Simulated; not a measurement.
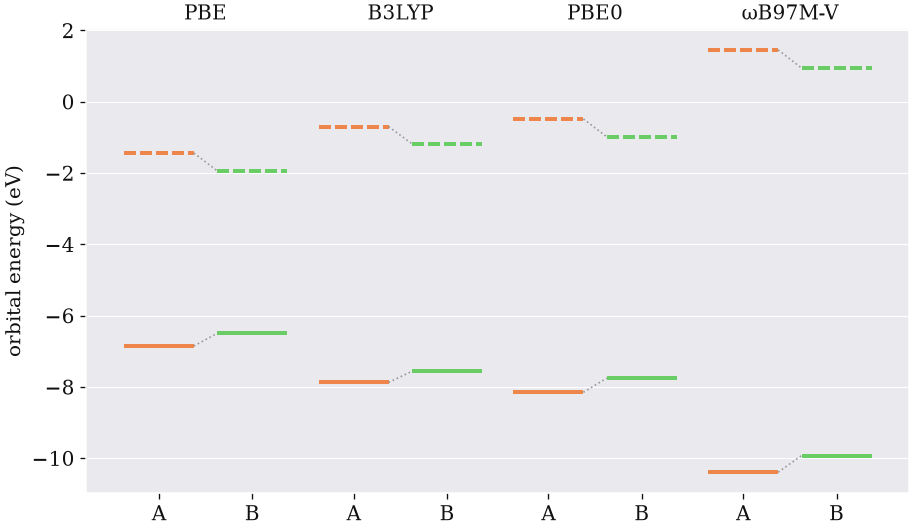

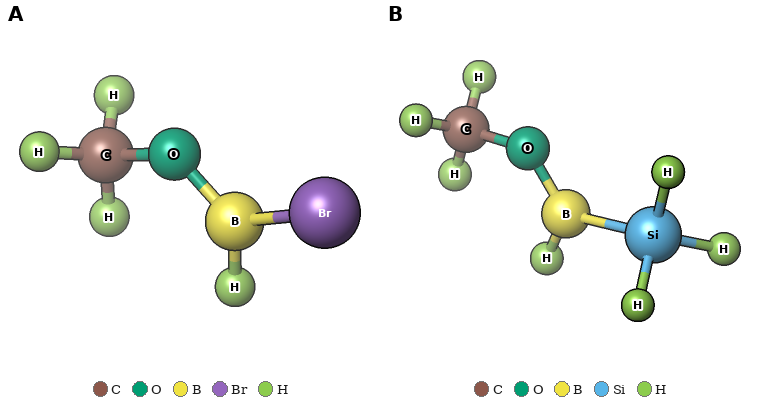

One change: A, CH₄BBrO (SMILES COBBr), becomes B, CH₇BOSi (SMILES COB[SiH3]). Br on B is replaced by SiH₃. HOMO (solid) and LUMO (dashed) computed in def2-TZVPP at PBE0-D4/def2-TZVP geometries, both minima by their frequencies, gas phase. Empty levels above zero depend strongly on the basis.

Question: What does the change do to HOMO and LUMO?

Answer: PBE: the HOMO rises by 0.36 eV, the LUMO falls by 0.50 eV, and the separation goes from 5.41 to 4.56 eV. B3LYP: the HOMO rises by 0.32 eV, the LUMO falls by 0.48 eV, and the separation goes from 7.18 to 6.38 eV. PBE0: the HOMO rises by 0.40 eV, the LUMO falls by 0.50 eV, and the separation goes from 7.67 to 6.77 eV. ωB97M-V: the HOMO rises by 0.47 eV, the LUMO falls by 0.51 eV, and the separation goes from 11.85 to 10.87 eV.

Question: Do the functionals agree on the effect?

Answer: They agree on the direction for both levels; the HOMO shift lies between 0.32 and 0.47 eV and the LUMO shift between −0.51 and −0.48 eV, while the separations themselves differ by up to 6.4 eV between functionals.

Known limits of this run: one conformer of each flexible molecule.
